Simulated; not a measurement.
# Te2Pt monolayer (1T) under biaxial strain in the plane of the sheet

Wanted: the shifts of the zone-centre modes of Te2Pt monolayer (1T) with strain.

Program: an electronic-structure code. Level of theory: DFT LDA, scalar-relativistic, plane waves, PAW; PAW set soft_1. Results are calculated unless marked as measured.

**1. The structure**

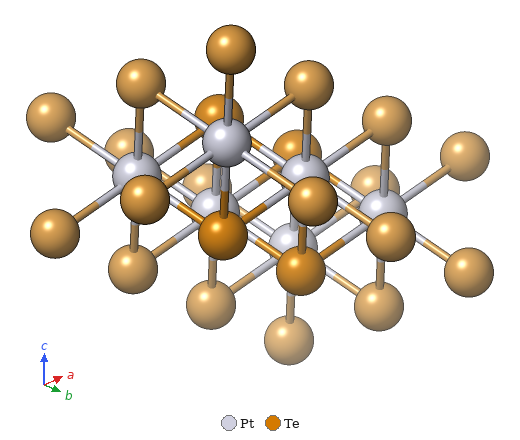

Start, viewed from a free direction; platinum light grey, tellurium orange. 1×2×1 cells are drawn. Some periodic images of atoms are drawn too.

The cell holds 3 atoms: 1 Pt and 2 Te. Its edges and angles: a = 3.880 Å, b = 3.880 Å, c = 30.424 Å, α = 90.0°, β = 90.0°, γ = 120.0°. Vacuum lies along c. The height across the vacuum is the one that the program set for its solve, not the one typed.

**2. A rough relaxation first**

The start is far from rest, so a relaxation with loose tolerances brings it close first. The program lengthens the typed cell of 20.0 Å along the normal to 30.4 Å, as its cut-off of the electrostatics needs, and moves no atom.

Input file input.yaml:

```yaml
crystal:
  lattice:
    - [3.88, 0.0, 0.0]
    - [-1.94, 3.36018, 0.0]
    - [0.0, 0.0, 20.0]
  atoms:
    - { symbol: Pt, position: [0.0, 0.0, 0.5] }
    - { symbol: Te, position: [0.333333, 0.666667, 0.5828] }
    - { symbol: Te, position: [0.666667, 0.333333, 0.4172] }
  periodic: [true, true, false]
kpoints:
  mp_grid: { grid: [6, 6, 1] }
hamiltonian:
  xc: lda
  pseudopotentials: { kind: paw, paw: { folder: soft_1 }, xc_functional: pbe }
scf:
  occupations: { method: gaussian, width: 0.1 }
output:
  forces: true
  stress: true
  eigenvalues: true
relax:
  adjacent_minimum: "off"
  f_tol: 0.05
  max_steps: 80
  cell: { stress_2d_tol: 0.02 }
```

On the command line:

```bash
$ dft run input.yaml --threads 4 --pin off --max-ram 16384MiB --backend cpu --events-out ev --progress --plain --runs-dir out
```

Numbers of over 12 decimals in the logs are rounded to 6 here.

What it wrote:

```text
[...]
F+E_penalty+E_count = -25901.65479694 eV   max|allowed force component| = 3.452e-3 eV/Å   (the final SCF, on the basis selected at the relaxed cell)
  cell:  # Å, volume = 409.1175 Å³
    - [3.940493, 0.0, 0]
    - [-1.970246, 3.412567, 0]
    - [0, 0, 30.424]
  atoms:
    - { symbol: Pt, position: [0, 0, 0.328688] }
    - { symbol: Te, position: [0.333333, 0.666667, 0.373766] }
    - { symbol: Te, position: [0.666667, 0.333333, 0.283610] }
[key lines of the parts left out:]
SCF converged after 8 iterations
Free energy (F): -25901.654797 eV
Fermi energy:    -4.461519 eV
P = ½ c Tr σ = 0.0072 N/m
```

The job ended after 9.1 s (4 threads of Arm Neoverse V2, shared host; peak memory 0.67 GiB; 34 s of CPU time).

Relaxation path:

| step | energy less that of the first step (eV) | largest force component (eV/Å) | volume (Å³) |
| --- | --- | --- | --- |
| 1 | 0.0000 | 2.1968 | 396.65 |
| 2 | -0.5937 | 0.4905 | 392.73 |
| 3 | -0.6405 | 0.2467 | 408.54 |
| 4 | -0.6455 | 0.0032 | 409.12 |
| 5* | -0.6464 | 0.0035 | 409.12 |

Relaxation steps marked * repeat the geometry before them on a plane-wave basis chosen anew for their cell, so energy and pressure can jump there.

The run keeps the 12 symmetry operations that it works with, so distortions that break them were not tested.

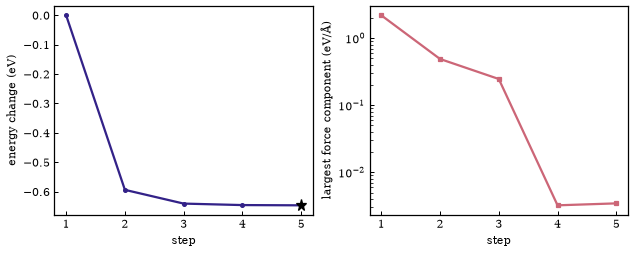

Energy and largest force along the relaxation. Stars mark steps on a basis chosen anew.

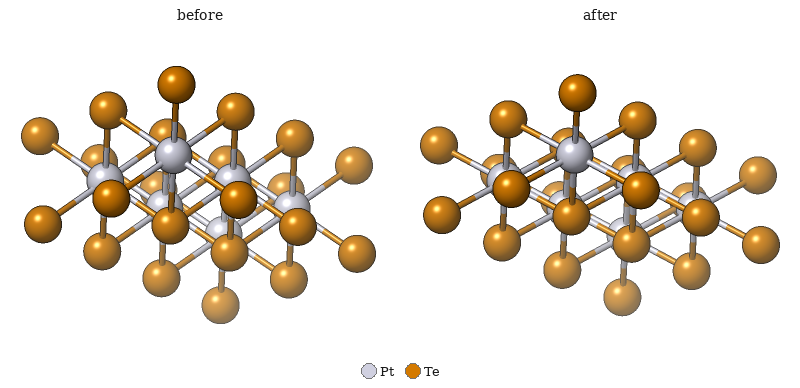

Before and after, at one scale.

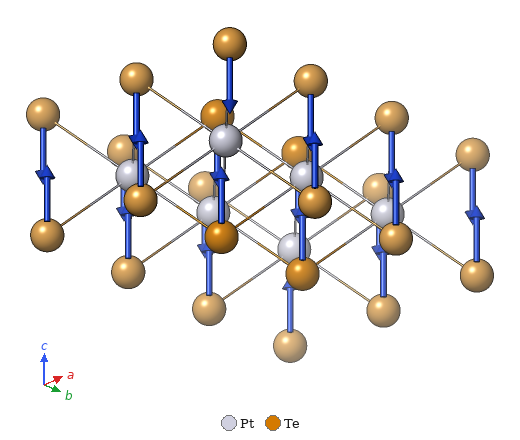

Displacements in the relaxation, exaggerated, measured against the changing cell; the longest in the cell stands for 0.28 Å. 1×2×1 cells are drawn. Some periodic images of atoms are drawn too.

| cell as run | before | after | change |
| --- | --- | --- | --- |
| a (Å) | 3.880 | 3.940 | +1.6 % |
| b (Å) | 3.880 | 3.940 | +1.6 % |

The atoms that moved most (Å, along periodic axes as changes of fractional coordinates times the final cell, across vacuum about the mean position):

| atom | dx | dy | dz | length |
| --- | --- | --- | --- | --- |
| Te3 | 0.000 | 0.000 | 0.285 | 0.285 |
| Te2 | 0.000 | 0.000 | -0.285 | 0.285 |

Final coordinates:

```xyz
3
Lattice="3.9405 0.0000 0.0000 -1.9702 3.4126 0.0000 0.0000 0.0000 30.4240" Properties=species:S:1:pos:R:3
Pt    0.0000    0.0000   10.0000
Te    0.0000    2.2750   11.3715
Te    1.9702    1.1375    8.6285
```

This step gave:

* gap on the k-mesh: 0.9690 eV
* area per atom: 4.482 Å²

The relaxation ends with a largest force component of 0.0035 eV/Å.

**3. Relaxation**

The cell and atoms are relaxed, since residual forces and stress would shift the frequencies.

input.yaml, the sections that differ from step 2:

```yaml
crystal:
  lattice:
    - [3.9404927629, 0.0, 0.0]
    - [-1.9702463815, 3.4125668361, 0.0]
    - [0.0, 0.0, 30.424]
  atoms:
    - { symbol: Pt, position: [0.0, 0.0, 0.328687878] }
    - { symbol: Te, position: [0.3333333333, 0.6666666667, 0.3737659703] }
    - { symbol: Te, position: [0.6666666667, 0.3333333333, 0.2836097857] }
  periodic: [true, true, false]
kpoints:
  mp_grid: { grid: [9, 9, 1] }
scf:
  occupations: { method: gaussian, width: 0.02 }
relax:
  adjacent_minimum: "off"
  f_tol: 0.005
  max_steps: 80
  cell: { stress_2d_tol: 0.02 }
# hamiltonian, output: as in step 2
```

What it wrote:

```text
[...]
Crystal: 3 atoms, lattice volume = 409.117 Å³
Basis set: ecut = 420 eV, 8093 PW (Γ)
Bands: 30, of which v1, the nominal top of the filled ones, is band 25 counted from 1 (24 counted from 0)
Symmetry: 12 space group operations
[...]
k-points: 12 of 81
[...]
° read free of the cell's end (the report's vacuum.weakly_bound_levels)
--- Relaxed structure (4 steps of the walk, 3 accepted, 1 SCFs on fresh bases) ---
[...]
cell:  # Å, volume = 408.4961 Å³
    - [3.937499, 2.8845710035792617e-11, 0]
    - [-1.968750, 3.409974, 0]
    - [0, 0, 30.424]
  atoms:
    - { symbol: Pt, position: [0, 0, 0.328687878] }
    - { symbol: Te, position: [0.333333, 0.666667, 0.373843] }
    - { symbol: Te, position: [0.666667, 0.333333, 0.283532] }
[key lines of the parts left out:]
SCF converged after 8 iterations
Free energy (F): -25901.665671 eV
Fermi energy:    -4.566710 eV
P = ½ c Tr σ = -0.0013 N/m
```

Elapsed: 15 s, on 4 threads; peak memory 0.73 GiB.

Little changed from the start: no atom moved by 0.005 Å and no cell edge by 0.1 %.

This step gave:

| Quantity | Value |
| --- | --- |
| gap on the k-mesh | 0.6871 eV |
| area per atom | 4.476 Å² |

**4. Tight relaxation**

Phonons need small forces and stress, so the relaxation is finished with tight tolerances on 9×9×1 k points.

Input file input.yaml:

```yaml
crystal:
  lattice:
    - [3.9374991884, 0.0, 0.0]
    - [-1.9687495942, 3.4099743245, 0.0]
    - [0.0, 0.0, 30.424]
  atoms:
    - { symbol: Pt, position: [0.0, 0.0, 0.328687878] }
    - { symbol: Te, position: [0.3333333333, 0.6666666667, 0.3738433235] }
    - { symbol: Te, position: [0.6666666667, 0.3333333333, 0.2835324325] }
  periodic: [true, true, false]
kpoints:
  mp_grid: { grid: [9, 9, 1] }
hamiltonian:
  xc: lda
  pseudopotentials: { kind: paw, paw: { folder: soft_1 }, xc_functional: pbe }
scf:
  occupations: { method: fixed }
output:
  forces: true
  stress: true
  eigenvalues: true
  write_density: true
  write_potential: true
  elf: true
  volumetric_format: npy
relax:
  adjacent_minimum: "off"
  f_tol: 0.001
  max_steps: 60
  cell: { stress_2d_tol: 0.002 }
```

What it wrote:

```text
[...]
Crystal: 3 atoms, lattice volume = 408.496 Å³
Basis set: ecut = 420 eV, 8093 PW (Γ)
Bands: 30, of which v1, the nominal top of the filled ones, is band 25 counted from 1 (24 counted from 0)
Symmetry: 12 space group operations
[...]
k-points: 12 of 81
[...]
° read free of the cell's end (the report's vacuum.weakly_bound_levels)
--- Relaxed structure (1 steps of the walk, 1 accepted, 1 SCFs on fresh bases) ---
[...]
cell:  # Å, volume = 408.4961 Å³
    - [3.937499, 0.0, 0.0]
    - [-1.968750, 3.409974, 0.0]
    - [0.0, 0.0, 30.424]
  atoms:
    - { symbol: Pt, position: [0.0, 0.0, 0.328687878] }
    - { symbol: Te, position: [0.333333, 0.666667, 0.373843] }
    - { symbol: Te, position: [0.666667, 0.333333, 0.2835324325] }
[key lines of the parts left out:]
SCF converged after 8 iterations
Free energy (F): -25901.665671 eV
Fermi energy:    -4.909930 eV
P = ½ c Tr σ = -0.0013 N/m
```

Elapsed: 7.8 s, on 4 threads; peak memory 0.71 GiB; 29 s of CPU time.

Little changed from the start: no atom moved by 0.005 Å and no cell edge by 0.1 %.

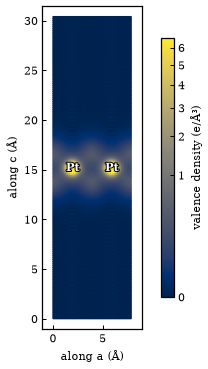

Valence density in the ac plane at fractional y = 0.000, with atoms of Pt within 0.2 Å of it. It is the smooth field of the valence electrons, not physical close to the nuclei. The map starts off the cell's origin, so that atoms lie inside it. The colour scale is stretched toward low values.

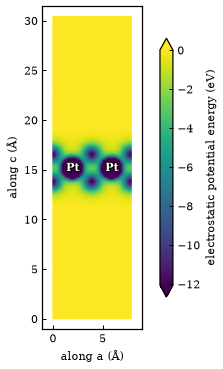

Electrostatic potential energy in the ac plane at fractional y = 0.000, with atoms of Pt within 0.2 Å of it. With pseudopotentials it is smooth inside the atoms' cores, unlike the true potential. The map starts off the cell's origin, so that atoms lie inside it.

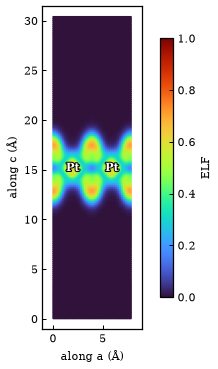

ELF in the ac plane at fractional y = 0.000, with atoms of Pt within 0.2 Å of it. It is the smooth field of the valence electrons, not physical close to the nuclei. The map starts off the cell's origin, so that atoms lie inside it.

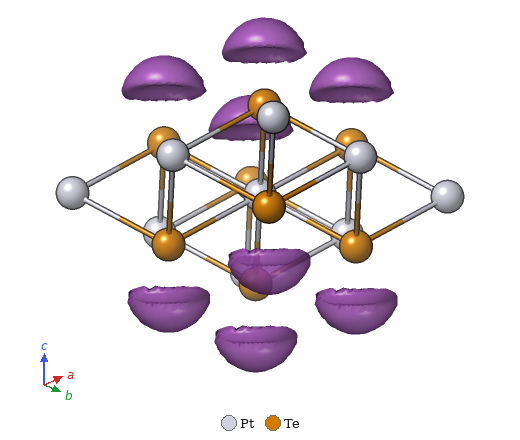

Surface of ELF = 0.78. 2×2×1 cells are drawn.

The largest force component left is 0.052 meV/Å, within the tolerances set.

**5. Modes at rest**

Phonons follow from the second derivative of the energy, found here by linear response.

The modes at rest are the reference of the series.

Changes to input.yaml since step 4:

```diff
@@ -18,13 +18,4 @@
 output:
-  forces: true
-  stress: true
   eigenvalues: true
-  write_density: true
-  write_potential: true
-  elf: true
-  volumetric_format: npy
-relax:
-  adjacent_minimum: "off"
-  f_tol: 0.001
-  max_steps: 60
-  cell: { stress_2d_tol: 0.002 }
+phonons:
+  method: dfpt
```

What it wrote:

```text
Warning: crystal.symmetry: narrowed to the stabiliser of the run's FFT grids — unitary ops 12 → 6. A phonons.method: dfpt run fills in the rows of the dynamical matrix that it does not solve by its symmetry operations, which is exact only for operations that map its FFT grids onto themselves: filled in by any other, the frequencies could depend on the order in which like atoms are typed, or, by more than the grids' own error, on where the crystal sits among the grids' points. Excluded: 6 operations. The run can therefore solve more perturbations, solve them on more k-points, or both, and cost more. [rest of the remark cut]
[...]
Crystal: 3 atoms, lattice volume = 408.496 Å³
Basis set: ecut = 420 eV, 8093 PW (Γ), exchange–correlation on 54×54×432 points (8 copies of the dense FFT grid, shifted against one another)
Bands: 30, of which v1, the nominal top of the filled ones, is band 25 counted from 1 (24 counted from 0)
Symmetry: 12 space group operations
k-points: 25 of 81 (irreducible under 2 space group operations, time reversal used)
[...]
SCF iter   1: F=—  HF=-25902.248946 eV  |F-HF|=—  |Δ(HF+E_count)|=         —  Δρ=2.56e-2  dr2=2.47e0  ethr=3.10e-3  ⟨swp⟩=7.2  Hψ=3565  notcnv=0  defer=72
[...]
SCF iter  10: F=-25901.665661 eV  HF=-25901.665661 eV  |F-HF|=1.96e-10  |Δ(HF+E_count)|=   1.71e-9  Δρ=5.74e-8  dr2=1.79e-11  ethr=1.00e-12  ⟨swp⟩=31.0  Hψ=8533  notcnv=0
SCF 1 converged in 10 iterations: F = -25901.665661 eV  dr2 = 1.79e-11
[...]
DFPT response loops at Γ: preconditioner auto → none (the input reference at scf.mixing.eps_inf says where Resta's filter doesn't serve); β = 0.50; Broyden in place of MSR1
SCF converged after 10 iterations
Free energy (F): -25901.665661 eV
[...]
Internal energy: -25901.665661 eV  (E = F + TS)
E sigma→0 (E₀):  -25901.665661 eV
Fermi energy:    -4.909941 eV
[...]
--- Band table (eV; the first three rows and the last of 25) ---
  k-point 0: bands = [... 21 lower, -6.9525, -5.7233, -4.9099, -4.9099, -2.4267, -2.4267, -1.0594 (-1.0595°), -0.9148, ... 1 higher]
  k-point 1: bands = [... 21 lower, -7.1982, -5.5208, -5.3439, -5.0346, -3.3484, -2.6366, -0.6936 (-0.6941°), -0.4878, ... 1 higher]
  k-point 2: bands = [... 21 lower, -7.7198, -6.0782, -5.5129, -5.3183, -4.2120, -2.8388, -0.7881 (-0.7881°), -0.0990, ... 1 higher]
  k-point 24: bands = [... 21 lower, -8.0177, -7.1361, -6.8871, -5.7118, -4.2229, -3.2660, -0.2931, 0.2390, ... 1 higher]
  ° read free of the cell's end (the report's vacuum.weakly_bound_levels)
--- Phonons (Γ-DFPT): 6 representative perturbations + reference, on 25 of 81 k-points (Σ response iterations 26) ---
  ASR residual: 9.275e-5 → 0.000e0 eV/Å²; symmetrization residual: 1.467e-4 eV/Å²
  The last average, over the group as it would stand without the narrowing to the FFT grids, took up to 7.892e-6 eV/Å² of the zone centre's force constants
  ASR residual per site (eV/Å²): 9.28e-5 1.15e-6 1.16e-5
  Γ frequencies (cm⁻¹): 0.00 0.00 0.00 134.21 134.21 159.33 185.52 185.52 185.61
  non-analytic LO–TO correction: not included (Born effective charges unavailable; polar crystals: no LO–TO splitting at Γ)
```

Run time: 67 s. Hardware: 4 threads; peak memory 1.4 GiB; 4.2 min of CPU time.

The column dr2 measures how far the density is from self-consistency, as an energy; F and HF (Harris–Foulkes) agree once it is small.

Numbers from this step:

```
sum-rule residual before enforcement                    : 9.28e-5 eV/Å²
point group                                             : -3m
highest optical mode at the zone centre (no LO-TO term) : 185.6 cm⁻¹
lowest optical zone-centre mode                         : 134.2 cm⁻¹
```

Without the LO-TO term. Patterns of degenerate modes are one choice out of their space. The modes at Γ (shares of kinetic energy by element, %):

| mode | frequency (cm⁻¹) | symmetry | Pt % | Te % |
| --- | --- | --- | --- | --- |
| 1 | 0.0 | acoustic | 43 | 57 |
| 2 | 0.0 | acoustic | 43 | 57 |
| 3 | 0.0 | acoustic | 43 | 57 |
| 4 | 134.2 | Eg | 0 | 100 |
| 5 | 134.2 | Eg | 0 | 100 |
| 6 | 159.3 | A1g | 0 | 100 |
| 7 | 185.5 | Eu | 57 | 43 |
| 8 | 185.5 | Eu | 57 | 43 |
| 9 | 185.6 | A2u | 57 | 43 |

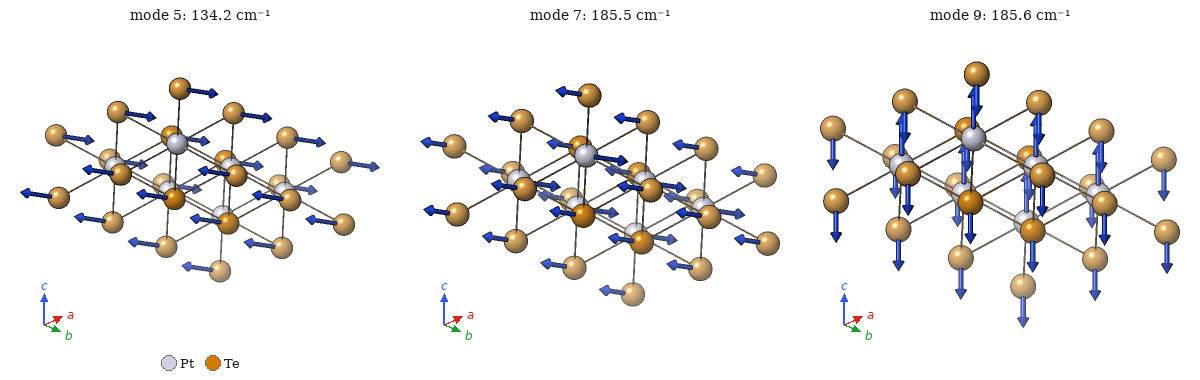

Displacement patterns of modes 5, 7 and 9 at Γ; arrows are exaggerated. 1×2×1 cells are drawn. Some periodic images of atoms are drawn too.

Before it was imposed, the acoustic sum rule was missed by 9.3e-5 eV/Å². Small misses are needed for a sound result but don't prove that mesh and cutoff are converged. The lowest optical mode is real, 134 cm⁻¹.

**6. A member of the series: biaxial strain of +5 % in the plane of the sheet**

The cell takes a biaxial strain of +5 % in the plane of the sheet. The cell is held, and the atoms relax in it.

input.yaml, the sections that differ from step 5:

```yaml
crystal:
  lattice:
    - [4.1343741478, 0.0, 0.0]
    - [-2.0671870739, 3.5804730408, 0.0]
    - [0.0, 0.0, 30.424]
  atoms:
    - { symbol: Pt, position: [0.0, 0.0, 0.328687878] }
    - { symbol: Te, position: [0.3333333333, 0.6666666667, 0.3711323471] }
    - { symbol: Te, position: [0.6666666667, 0.3333333333, 0.2862434089] }
  periodic: [true, true, false]
scf:
  occupations: { method: gaussian, width: 0.02 }
output:
  forces: true
  stress: true
  eigenvalues: true
relax:
  adjacent_minimum: "off"
  f_tol: 0.001
  max_steps: 60
# kpoints, hamiltonian: as in step 5
# phonons: removed
```

What it wrote:

```text
[...]
--- Relaxed structure (5 steps of the walk, 4 accepted, 0 SCFs on fresh bases) ---
  F+E_penalty+E_count = -25901.48713205 eV   max|allowed force component| = 2.173e-4 eV/Å
  cell:  # Å, volume = 450.3669 Å³
    - [4.134374, 0.0, 0.0]
    - [-2.067187, 3.580473, 0.0]
    - [0.0, 0.0, 30.424]
  atoms:
    - { symbol: Pt, position: [0, 0, 0.328688] }
    - { symbol: Te, position: [0.333333, 0.666667, 0.370470] }
    - { symbol: Te, position: [0.666667, 0.333333, 0.286906] }
[key lines of the parts left out:]
SCF converged after 2 iterations
Free energy (F): -25901.487132 eV
Fermi energy:    -4.738881 eV
P = ½ c Tr σ = -3.8894 N/m
```

Wall time 16 s (4 threads); peak memory 0.71 GiB.

Relaxation path:

| step | energy less that of the first step (eV) | largest force component (eV/Å) |
| --- | --- | --- |
| 1 | 0.0000 | 0.2080 |
| 2 | 0.0480 | 0.7521 |
| 3 | -0.0042 | 0.0106 |
| 4 | -0.0042 | 0.0002 |
| 5 | -0.0042 | 0.0002 |

Relaxation step 2 was tried and not accepted.

The run keeps the 12 symmetry operations that it works with, so distortions that break them were not tested.

The atoms that moved most (Å):

| atom | dx | dy | dz | length |
| --- | --- | --- | --- | --- |
| Te2 | 0.000 | 0.000 | -0.020 | 0.020 |
| Te3 | 0.000 | 0.000 | 0.020 | 0.020 |

Final coordinates:

```xyz
3
Lattice="4.1344 0.0000 0.0000 -2.0672 3.5805 0.0000 0.0000 0.0000 30.4240" Properties=species:S:1:pos:R:3
Pt    0.0000    0.0000   10.0000
Te    0.0000    2.3870   11.2712
Te    2.0672    1.1935    8.7288
```

This step gave:

| Quantity | Value |
| --- | --- |
| gap on the k-mesh | 0.5683 eV |
| area per atom | 4.934 Å² |

The largest force component left is 0.22 meV/Å.

[end of part 1 of 2]

[Logs are printed without paths, hosts, clocks, repeated set-up lines and the standing remarks that a program may print on its own settings, such as how far it seeks lower states.]

[Hosts, paths, dates, database ids (printed as entryN), source tags and the programs' standing remarks are cut or masked in the printed files.]
